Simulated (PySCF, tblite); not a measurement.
# C₇H₅N₃: excited states, part 2 of 2

tblite 0.8.0 and PySCF 2.14.0. Atoms count from 0.

## 7. Excited states: TDA CAM-B3LYP/jun-cc-pV(D+d)Z in chloroform

The job: settings as JSON, then the geometry in Å.

```
{"job": {"kind": "states", "xc": "CAM-B3LYP", "basis": "jun-cc-pV(D+d)Z", "tda": true, "soc": true, "nstates": 10, "ntriplets": 4, "nquad": 4, "solvent": "chloroform", "scf": {"aux": "def2-qzvpp-jkfit"}}, "charge": 0, "multiplicity": 1}
C      3.896534     0.357365     0.088815
C      2.705539    -0.188018     0.071306
C      1.573297    -0.727284     0.053792
C      0.365972    -1.265704     0.036913
C     -0.840607    -0.475299     0.049773
N     -0.752349     0.860184     0.081289
C     -1.900570     1.499200     0.091342
N     -3.101322     0.937628     0.070044
C     -3.082571    -0.386422     0.038893
N     -2.003788    -1.138493     0.028729
H      4.018615     1.428227     0.113816
H      4.792159    -0.243147     0.079622
H      0.226916    -2.337671     0.011002
H     -1.862724     2.581835     0.118928
H     -4.039515    -0.894412     0.021203
```

With the program's defaults for keys left out, this is: TDA CAM-B3LYP/jun-cc-pV(D+d)Z excited states, vertical, IEF-PCM chloroform (non-equilibrium response), spin-orbit mean-field couplings.

The log of the run:

```text
final grid: 138296 points
cycle   1  E = -433.6517129654  dE =  2.361e+00  |g| = 5.452e-01  |ddm| = 8.411e+00
cycle   2  E = -433.6587757828  dE = -7.063e-03  |g| = 5.875e-01  |ddm| = 2.106e+00
cycle   3  E = -433.7270869999  dE = -6.831e-02  |g| = 4.525e-02  |ddm| = 5.895e-01
cycle   4  E = -433.7275690799  dE = -4.821e-04  |g| = 3.093e-02  |ddm| = 1.508e-01
cycle   5  E = -433.7277984990  dE = -2.294e-04  |g| = 9.105e-03  |ddm| = 6.921e-02
cycle   6  E = -433.7278197048  dE = -2.121e-05  |g| = 3.298e-03  |ddm| = 1.878e-02
cycle   7  E = -433.7278234084  dE = -3.704e-06  |g| = 9.567e-04  |ddm| = 7.024e-03
cycle   8  E = -433.7278237403  dE = -3.319e-07  |g| = 4.207e-04  |ddm| = 3.688e-03
cycle   9  E = -433.7278237922  dE = -5.184e-08  |g| = 1.200e-04  |ddm| = 1.029e-03
cycle  10  E = -433.7278237994  dE = -7.258e-09  |g| = 2.947e-05  |ddm| = 5.344e-04
cycle  11  E = -433.7278237999  dE = -4.679e-10  |g| = 2.031e-05  |ddm| = 1.442e-04
converged SCF energy = -433.7278237999

Singlet excitations
state   eV       nm        f     d(h-e)  d(exc)  Lambda  PR(NTO)  |dmu|/D   mu/D   main configurations
  1   3.6436   340.3   0.00006   0.507   3.006   0.501   1.022    2.131    4.468   H-1->L 0.81, H-2->L 0.12
  2   4.2754   290.0   0.00060   1.074   3.309   0.485   1.041    4.600    2.268   H-2->L 0.75, H-1->L 0.13
  3   4.4572   278.2   1.27752   0.628   3.651   0.802   1.082    2.425    4.753   H->L 0.95
  4   4.6455   266.9   0.00856   1.896   3.661   0.408   1.017    6.756    4.423   H-3->L 0.81, H-3->L+2 0.11
  5   4.9926   248.3   0.01003   0.726   2.545   0.393   1.025                     H-2->L+1 0.58, H-1->L+1 0.40
  6   5.1115   242.6   0.00119   0.560   2.503   0.412   1.017                     H-3->L+1 0.91
  7   5.4460   227.7   0.02815   1.962   3.982   0.399   1.362                     H->L+1 0.78, H-5->L 0.10
  8   6.0340   205.5   0.00026   0.435   3.101   0.342   1.014                     H->L+7 0.63, H->L+4 0.10
  9   6.5103   190.4   0.00325   0.923   4.166   0.278   1.027                     H->L+3 0.88
 10   6.5209   190.1   0.04211   0.151   3.996   0.634   2.013                     H-4->L 0.31, H-5->L 0.27, H->L+1 0.14

Triplet excitations (Tamm-Dancoff)
state   eV     d(h-e)  d(exc)  Lambda  PR(NTO)   main configurations
  1   2.3113   0.100   3.203   0.803   1.060   H->L 0.92
  2   3.3259   0.494   2.959   0.499   1.020   H-1->L 0.78, H-2->L 0.14
  3   3.9921   0.984   3.179   0.481   1.061   H-2->L 0.71, H-1->L 0.12
  4   4.2052   1.522   3.378   0.405   1.247   H-3->L 0.68, H-3->L+2 0.12
S1 - T1 = 1.3323 eV

Spin-orbit couplings |<S|Hso|T>| (cm-1)
             T1       T2       T3       T4
S0        0.006   10.031   17.754    8.990
S1        1.734    0.085    3.141    2.783
S2        5.654    2.489    3.567   15.780
S3        0.029    2.386    6.801    2.739
S4        1.005    3.323   16.968    3.819
S5        0.268    0.388    2.250    2.301
S6        0.485    0.073    1.911    6.200
S7        0.063    0.630    1.741    1.124
S8        0.773    0.041    0.119    0.122
S9        1.099    0.061    0.101    0.120
S10       0.042    2.144    4.730    5.297
T1 sublevels (cm-1): 0.000 0.000 0.000   radiative rates (1/s): 6.09e-06 0.000588 0.00382
```

Run time: 89 s. Hardware: 1 thread of Arm Neoverse N1, shared host; peak memory 0.94 GiB.

Key values:

```csv
quantity,value
S1 less T1,1.33 eV
```

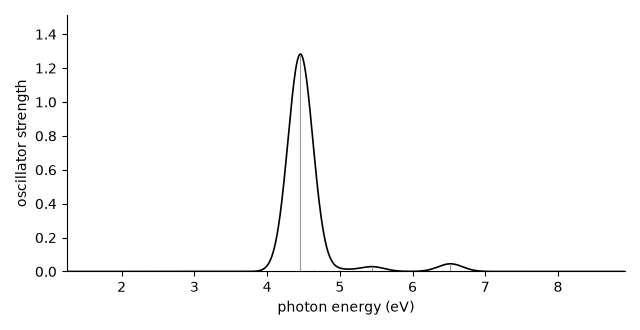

Absorption lines of the singlets. Lines are broadened to a width of 0.40 eV (Gaussian).

## 8. Excited states: TDA CAM-B3LYP/6-31+G*

The job, as its differences from that of step 7:

```diff
@@ -1,2 +1,2 @@
-{"job": {"kind": "states", "xc": "CAM-B3LYP", "basis": "jun-cc-pV(D+d)Z", "tda": true, "soc": true, "nstates": 10, "ntriplets": 4, "nquad": 4, "solvent": "chloroform", "scf": {"aux": "def2-qzvpp-jkfit"}}, "charge": 0, "multiplicity": 1}
+{"job": {"kind": "states", "xc": "CAM-B3LYP", "basis": "6-31+G*", "tda": true, "soc": true, "nstates": 8, "ntriplets": 4, "nquad": 4, "frozen_core": false, "scf": {"conv": 1e-08}}, "charge": 0, "multiplicity": 1}
 C      3.896534     0.357365     0.088815
```

Level: TDA CAM-B3LYP/6-31+G* excited states, vertical, gas phase, spin-orbit mean-field couplings.

The log of the run:

```text
final grid: 138296 points
cycle   1  E = -433.6081088470  dE =  2.344e+00  |g| = 5.587e-01  |ddm| = 7.608e+02
cycle   2  E = -433.6147039039  dE = -6.595e-03  |g| = 6.032e-01  |ddm| = 8.455e+00
cycle   3  E = -433.6872811226  dE = -7.258e-02  |g| = 5.008e-02  |ddm| = 2.260e+00
cycle   4  E = -433.6877434710  dE = -4.623e-04  |g| = 3.886e-02  |ddm| = 6.628e-01
cycle   5  E = -433.6880978380  dE = -3.544e-04  |g| = 1.297e-02  |ddm| = 2.838e-01
cycle   6  E = -433.6881401551  dE = -4.232e-05  |g| = 3.819e-03  |ddm| = 6.297e-02
cycle   7  E = -433.6881451371  dE = -4.982e-06  |g| = 1.363e-03  |ddm| = 3.328e-02
cycle   8  E = -433.6881457130  dE = -5.759e-07  |g| = 6.882e-04  |ddm| = 1.990e-02
cycle   9  E = -433.6881458464  dE = -1.334e-07  |g| = 1.441e-04  |ddm| = 8.182e-03
cycle  10  E = -433.6881458544  dE = -8.022e-09  |g| = 7.616e-05  |ddm| = 2.400e-03
converged SCF energy = -433.6881458544

Singlet excitations
state   eV       nm        f     d(h-e)  d(exc)  Lambda  PR(NTO)  |dmu|/D   mu/D   main configurations
  1   3.6683   338.0   0.00007   0.459   3.004   0.482   1.029    1.634    3.490   H-1->L 0.68, H-3->L 0.16, H-2->L 0.11
  2   4.2006   295.2   0.00055   1.052   3.302   0.474   1.050    3.882    2.026   H-2->L 0.44, H-1->L 0.24, H-3->L 0.22
  3   4.5473   272.7   0.00711   1.923   3.676   0.467   1.016    5.856    3.982   H-3->L 0.50, H-2->L 0.34
  4   4.7637   260.3   1.12424   0.669   3.675   0.800   1.114    2.013    3.866   H->L 0.92
  5   4.9387   251.0   0.00814   0.697   2.531   0.390   1.024                     H-1->L+1 0.57, H-2->L+1 0.34
  6   5.0339   246.3   0.00142   0.563   2.500   0.376   1.015                     H-3->L+1 0.54, H-2->L+1 0.39
  7   5.4956   225.6   0.02999   1.804   3.937   0.418   1.435                     H->L+1 0.75, H-5->L 0.11
  8   5.9911   206.9   0.00014   0.470   3.115   0.320   1.014                     H->L+6 0.45, H->L+5 0.16, H->L+4 0.15

Triplet excitations (Tamm-Dancoff)
state   eV     d(h-e)  d(exc)  Lambda  PR(NTO)   main configurations
  1   2.3095   0.096   3.195   0.810   1.062   H->L 0.91
  2   3.3510   0.458   2.954   0.480   1.027   H-1->L 0.64, H-3->L 0.17, H-2->L 0.13
  3   3.8959   0.994   3.166   0.469   1.069   H-2->L 0.56, H-1->L 0.20
  4   4.0902   1.568   3.386   0.454   1.185   H-3->L 0.56, H-2->L 0.10
S1 - T1 = 1.3588 eV

Spin-orbit couplings |<S|Hso|T>| (cm-1)
             T1       T2       T3       T4
S0        0.012    9.545   17.646   10.391
S1        1.941    0.100    3.535    3.076
S2        5.488    2.583    4.227   14.936
S3        1.110    3.778   15.906    4.544
S4        0.015    2.531    6.466    3.028
S5        0.275    0.455    1.925    2.785
S6        0.452    0.148    2.399    5.164
S7        0.062    0.758    1.785    1.088
S8        0.400    0.050    0.104    0.129
T1 sublevels (cm-1): 0.000 0.000 0.000   radiative rates (1/s): 1.05e-06 0.000618 0.00495
```

Wall time 86 s (1 thread of Arm Neoverse N1, shared host); peak memory 0.94 GiB.

From this job:

```csv
quantity,value
S1 less T1,1.36 eV
```

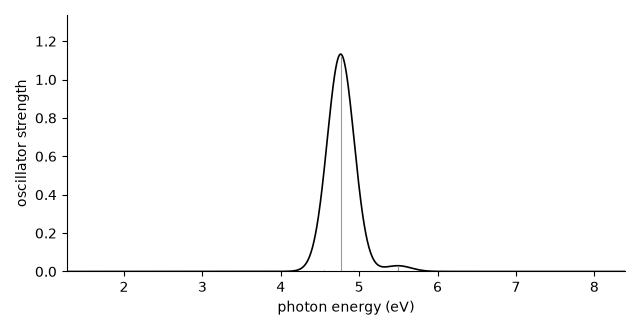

Absorption lines of the singlets. Lines are broadened to a width of 0.40 eV (Gaussian).

## 9. Excited states: TDA HSE06/def2-SVP

The job, as its differences from that of step 8:

```diff
@@ -1,2 +1,2 @@
-{"job": {"kind": "states", "xc": "CAM-B3LYP", "basis": "6-31+G*", "tda": true, "soc": true, "nstates": 8, "ntriplets": 4, "nquad": 4, "frozen_core": false, "scf": {"conv": 1e-08}}, "charge": 0, "multiplicity": 1}
+{"job": {"kind": "states", "xc": "HSE06", "basis": "def2-SVP", "tda": true, "soc": true, "nstates": 8, "ntriplets": 4, "nquad": 4, "scf": {"conv": 1e-11}}, "charge": 0, "multiplicity": 1}
 C      3.896534     0.357365     0.088815
```

With the program's defaults for keys left out, this is: TDA HSE06/def2-SVP excited states, vertical, gas phase, spin-orbit mean-field couplings.

The log of the run:

```text
final grid: 138296 points
cycle   1  E = -433.0681775428  dE =  1.924e+00  |g| = 4.842e-01  |ddm| = 4.855e+00
cycle   2  E = -433.0217268405  dE =  4.645e-02  |g| = 6.761e-01  |ddm| = 1.267e+00
cycle   3  E = -433.1219174155  dE = -1.002e-01  |g| = 8.858e-02  |ddm| = 6.969e-01
cycle   4  E = -433.1229495829  dE = -1.032e-03  |g| = 5.913e-02  |ddm| = 1.372e-01
cycle   5  E = -433.1237809418  dE = -8.314e-04  |g| = 2.398e-02  |ddm| = 7.708e-02
cycle   6  E = -433.1239404379  dE = -1.595e-04  |g| = 6.547e-03  |ddm| = 2.885e-02
cycle   7  E = -433.1239520302  dE = -1.159e-05  |g| = 2.465e-03  |ddm| = 8.571e-03
cycle   8  E = -433.1239536815  dE = -1.651e-06  |g| = 5.103e-04  |ddm| = 2.951e-03
cycle   9  E = -433.1239537379  dE = -5.638e-08  |g| = 1.932e-04  |ddm| = 6.751e-04
cycle  10  E = -433.1239537452  dE = -7.280e-09  |g| = 8.505e-05  |ddm| = 2.600e-04
cycle  11  E = -433.1239537468  dE = -1.660e-09  |g| = 2.571e-05  |ddm| = 1.103e-04
cycle  12  E = -433.1239537470  dE = -1.405e-10  |g| = 1.047e-05  |ddm| = 3.579e-05
cycle  13  E = -433.1239537470  dE = -1.307e-11  |g| = 6.872e-06  |ddm| = 1.505e-05
cycle  14  E = -433.1239537470  dE = -1.035e-11  |g| = 3.732e-06  |ddm| = 9.170e-06
cycle  15  E = -433.1239537470  dE = -1.819e-12  |g| = 6.615e-07  |ddm| = 4.286e-06
converged SCF energy = -433.1239537470

Singlet excitations
state   eV       nm        f     d(h-e)  d(exc)  Lambda  PR(NTO)  |dmu|/D   mu/D   main configurations
  1   3.4289   361.6   0.00007   0.578   3.507   0.432   1.027    1.710    0.186   H-1->L 0.86, H-3->L 0.12
  2   3.6893   336.1   0.00061   0.684   3.502   0.468   1.039    1.949    0.573   H-3->L 0.59, H-2->L 0.29, H-1->L 0.11
  3   3.8112   325.3   0.00394   2.667   4.310   0.435   1.013    6.827    5.018   H-2->L 0.68, H-3->L 0.27
  4   4.6304   267.8   0.00793   0.748   2.560   0.471   1.009    1.868    3.651   H-1->L+1 0.91
  5   4.7343   261.9   0.00036   0.556   2.458   0.406   1.009                     H-2->L+1 0.93
  6   4.7743   259.7   0.96776   1.366   3.982   0.780   1.112                     H->L 0.82, H->L+1 0.09
  7   5.0050   247.7   0.16086   2.613   4.385   0.412   1.207                     H->L+1 0.81
  8   5.7076   217.2   0.00017   4.160   4.828   0.263   1.002                     H-3->L+1 0.90

Triplet excitations (Tamm-Dancoff)
state   eV     d(h-e)  d(exc)  Lambda  PR(NTO)   main configurations
  1   2.2439   0.108   3.339   0.836   1.041   H->L 0.95
  2   3.1412   0.134   3.322   0.442   1.058   H-1->L 0.72, H-3->L 0.23
  3   3.3513   1.553   3.639   0.426   1.094   H-2->L 0.67, H-3->L 0.14, H-1->L 0.09
  4   3.4609   1.662   3.762   0.470   1.095   H-3->L 0.59, H-2->L 0.20, H-1->L 0.13
S1 - T1 = 1.1850 eV

Spin-orbit couplings |<S|Hso|T>| (cm-1)
             T1       T2       T3       T4
S0        0.011    9.205   14.504   13.954
S1        4.851    0.420   10.655    6.572
S2        3.933    5.632    4.920   10.839
S3        2.038    9.321   11.356    6.910
S4        0.267    1.245    0.880    1.866
S5        0.332    0.364    2.838    2.299
S6        0.027    4.468    3.934    3.905
S7        0.066    1.677    1.056    1.617
S8        0.174    0.151    0.113    0.258
T1 sublevels (cm-1): 0.000 0.000 0.001   radiative rates (1/s): 5.15e-06 0.000122 0.00653
```

Run time: 76 s. Hardware: 1 thread of Arm Neoverse N1, shared host; peak memory 0.79 GiB.

From this job:

```csv
quantity,value
S1 less T1,1.19 eV
```

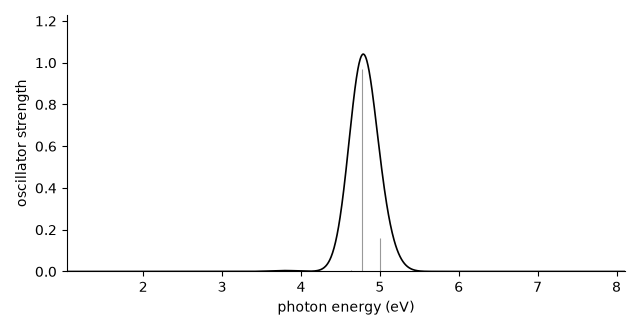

Absorption lines of the singlets. Lines are broadened to a width of 0.40 eV (Gaussian).

## 10. Excited states: TDA B3LYP/def2-SVP

The job, as its differences from that of step 9:

```diff
@@ -1,2 +1,2 @@
-{"job": {"kind": "states", "xc": "HSE06", "basis": "def2-SVP", "tda": true, "soc": true, "nstates": 8, "ntriplets": 4, "nquad": 4, "scf": {"conv": 1e-11}}, "charge": 0, "multiplicity": 1}
+{"job": {"kind": "states", "xc": "B3LYP", "basis": "def2-SVP", "tda": true, "soc": true, "nstates": 8, "ntriplets": 4, "nquad": 4, "scf": {"guess": "1e", "max_cycle": 96}}, "charge": 0, "multiplicity": 1}
 C      3.896534     0.357365     0.088815
```

Method: TDA B3LYP/def2-SVP excited states, vertical, gas phase, spin-orbit mean-field couplings.

The log of the run:

```text
final grid: 138296 points
cycle   1  E = -34.7236648473  dE =  2.836e+02  |g| = 2.081e+01  |ddm| = 1.735e+02
cycle   2  E = -143.9383358396  dE = -1.092e+02  |g| = 1.461e+01  |ddm| = 1.822e+02
cycle   3  E = -216.1711983278  dE = -7.223e+01  |g| = 1.823e+01  |ddm| = 2.311e+02
cycle   4  E = -383.7863387850  dE = -1.676e+02  |g| = 6.722e+00  |ddm| = 2.435e+02
cycle   5  E = -231.1417214814  dE =  1.526e+02  |g| = 1.538e+01  |ddm| = 9.655e+01
cycle   6  E = -295.7424951459  dE = -6.460e+01  |g| = 1.344e+01  |ddm| = 3.719e+01
cycle   7  E = -316.6340282390  dE = -2.089e+01  |g| = 1.320e+01  |ddm| = 1.483e+01
cycle   8  E = -318.4600894099  dE = -1.826e+00  |g| = 1.301e+01  |ddm| = 2.883e+00
cycle   9  E = -321.0396262107  dE = -2.580e+00  |g| = 1.246e+01  |ddm| = 4.193e+00
cycle  10  E = -279.4772311543  dE =  4.156e+01  |g| = 1.318e+01  |ddm| = 5.333e+01
cycle  11  E = -413.1692348879  dE = -1.337e+02  |g| = 7.759e+00  |ddm| = 6.037e+01
cycle  12  E = -420.1769660364  dE = -7.008e+00  |g| = 5.035e+00  |ddm| = 1.157e+01
cycle  13  E = -328.2327915285  dE =  9.194e+01  |g| = 1.104e+01  |ddm| = 5.360e+01
cycle  14  E = -407.5835415238  dE = -7.935e+01  |g| = 5.062e+00  |ddm| = 5.332e+01
cycle  15  E = -427.5265790400  dE = -1.994e+01  |g| = 3.463e+00  |ddm| = 2.208e+01
cycle  16  E = -433.1812717063  dE = -5.655e+00  |g| = 1.253e+00  |ddm| = 4.462e+00
cycle  17  E = -433.2603327193  dE = -7.906e-02  |g| = 1.022e+00  |ddm| = 2.030e+00
cycle  18  E = -433.5225787917  dE = -2.622e-01  |g| = 4.775e-01  |ddm| = 1.399e+00
cycle  19  E = -433.5643324728  dE = -4.175e-02  |g| = 2.640e-01  |ddm| = 6.008e-01
cycle  20  E = -433.5869484098  dE = -2.262e-02  |g| = 1.118e-01  |ddm| = 3.252e-01
cycle  21  E = -433.5889742456  dE = -2.026e-03  |g| = 7.229e-02  |ddm| = 1.540e-01
cycle  22  E = -433.5905078730  dE = -1.534e-03  |g| = 2.083e-02  |ddm| = 8.790e-02
cycle  23  E = -433.5906375301  dE = -1.297e-04  |g| = 7.587e-03  |ddm| = 2.975e-02
cycle  24  E = -433.5906500893  dE = -1.256e-05  |g| = 3.278e-03  |ddm| = 1.050e-02
cycle  25  E = -433.5906525768  dE = -2.487e-06  |g| = 1.198e-03  |ddm| = 3.915e-03
cycle  26  E = -433.5906528643  dE = -2.876e-07  |g| = 5.318e-04  |ddm| = 1.888e-03
cycle  27  E = -433.5906529330  dE = -6.865e-08  |g| = 1.679e-04  |ddm| = 6.623e-04
cycle  28  E = -433.5906529327  dE =  2.459e-10  |g| = 1.626e-04  |ddm| = 2.734e-04
cycle  29  E = -433.5906529387  dE = -6.003e-09  |g| = 6.049e-05  |ddm| = 1.853e-04
cycle  30  E = -433.5906529398  dE = -1.019e-09  |g| = 1.517e-05  |ddm| = 6.608e-05
cycle  31  E = -433.5906529398  dE = -3.183e-11  |g| = 9.246e-06  |ddm| = 2.058e-05
converged SCF energy = -433.5906529398

Singlet excitations
state   eV       nm        f     d(h-e)  d(exc)  Lambda  PR(NTO)  |dmu|/D   mu/D   main configurations
  1   3.3726   367.6   0.00010   0.834   3.565   0.421   1.022    2.446    0.672   H-1->L 0.90, H-3->L 0.08
  2   3.6410   340.5   0.00060   0.476   3.476   0.466   1.035    1.302    0.703   H-3->L 0.66, H-2->L 0.26
  3   3.7445   331.1   0.00361   2.634   4.308   0.419   1.013    6.661    4.890   H-2->L 0.72, H-3->L 0.24
  4   4.5570   272.1   0.00767   0.750   2.567   0.476   1.007    1.825    3.579   H-1->L+1 0.92
  5   4.6413   267.1   0.00043   0.579   2.464   0.410   1.008                     H-2->L+1 0.95
  6   4.7284   262.2   0.86899   1.543   4.040   0.749   1.106                     H->L 0.76, H->L+1 0.15
  7   4.9107   252.5   0.24698   2.502   4.348   0.444   1.190                     H->L+1 0.75, H->L 0.14
  8   5.5877   221.9   0.00017   4.152   4.815   0.241   1.002                     H-3->L+1 0.93

Triplet excitations (Tamm-Dancoff)
state   eV     d(h-e)  d(exc)  Lambda  PR(NTO)   main configurations
  1   2.3024   0.124   3.371   0.839   1.035   H->L 0.95
  2   3.1266   0.422   3.397   0.429   1.057   H-1->L 0.80, H-3->L 0.17
  3   3.3298   1.498   3.675   0.418   1.097   H-2->L 0.67, H-3->L 0.20
  4   3.4328   1.498   3.745   0.462   1.091   H-3->L 0.60, H-2->L 0.22, H-1->L 0.11
S1 - T1 = 1.0701 eV

Spin-orbit couplings |<S|Hso|T>| (cm-1)
             T1       T2       T3       T4
S0        0.012    9.748   14.049   13.478
S1        5.426    0.096   11.539    7.200
S2        3.509    6.035    4.553    9.816
S3        2.102   10.852   10.038    6.372
S4        0.196    1.136    0.488    1.514
S5        0.373    0.458    2.393    1.902
S6        0.035    4.968    3.250    3.661
S7        0.064    2.382    1.246    1.838
S8        0.158    0.137    0.142    0.221
T1 sublevels (cm-1): 0.000 0.000 0.001   radiative rates (1/s): 6.61e-06 6.39e-05 0.00921
```

Run time: 72 s. Hardware: 1 thread of Arm Neoverse N1, shared host; peak memory 0.77 GiB.

Despite a poor start guess, the SCF converged in 31 cycles.

In short:

```csv
quantity,value
S1 less T1,1.07 eV
```

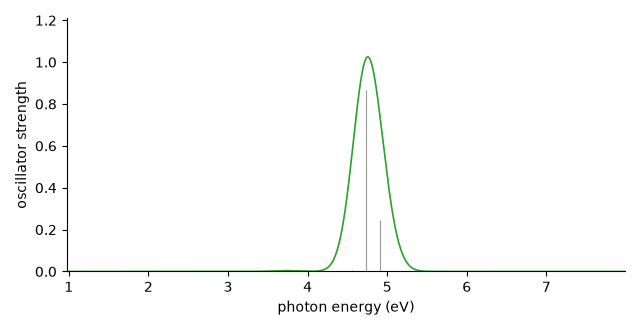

Absorption lines of the singlets. Lines are broadened to a width of 0.40 eV (Gaussian).

## 11. Results

What follows sums up all 2 parts.

| quantity | value |
| --- | --- |
| strongest single infrared mode (GFN2-xTB) | 1562 cm⁻¹, 547 km/mol |
| zero-point energy (GFN2-xTB) | 64.2 kcal/mol |
| S1 less T1 (step 4, TDA CAM-B3LYP/def2-SVP) | 1.36 eV |
| surface potential, least and greatest | -1.48 V and 1.07 V |
| S1 less T1 (step 6, TDA CAM-B3LYP/6-31G*) | 1.39 eV |
| S1 less T1 (step 7, TDA CAM-B3LYP/jun-cc-pV(D+d)Z in chloroform) | 1.33 eV |
| S1 less T1 (step 8, TDA CAM-B3LYP/6-31+G*) | 1.36 eV |
| S1 less T1 (step 9, TDA HSE06/def2-SVP) | 1.19 eV |
| S1 less T1 (step 10, TDA B3LYP/def2-SVP) | 1.07 eV |

No mode is imaginary among the 39: a minimum at this level. The strongest single mode, at 1562 cm⁻¹, is carried by C6, C8, N5, N9. Unscaled tight-binding wavenumbers are off by several per cent, some by more. Its intensities can rank the bands wrongly. In step 4, the number of triplets below S1 is 2, and the largest singlet-triplet spin-orbit coupling is S0–T3, 18.42 cm⁻¹. By nearest atom (CAM-B3LYP/def2-SVP), the HOMO sits on C0, C3 about 23 % each; C2 14 % and the LUMO on C0, C2 about 18 % each; C3, C4 about 12 % each. In step 6, the number of triplets below S1 is 2, and the largest singlet-triplet spin-orbit coupling is S0–T3, 17.96 cm⁻¹. In step 7, the number of triplets below S1 is 2, and the largest singlet-triplet spin-orbit coupling is S0–T3, 17.75 cm⁻¹. In step 8, the number of triplets below S1 is 2, and the largest singlet-triplet spin-orbit coupling is S0–T3, 17.65 cm⁻¹. In step 9, the number of triplets below S1 is 3, and the largest singlet-triplet spin-orbit coupling is S0–T3, 14.50 cm⁻¹. In step 10, the number of triplets below S1 is 3, and the largest singlet-triplet spin-orbit coupling is S0–T3, 14.05 cm⁻¹.
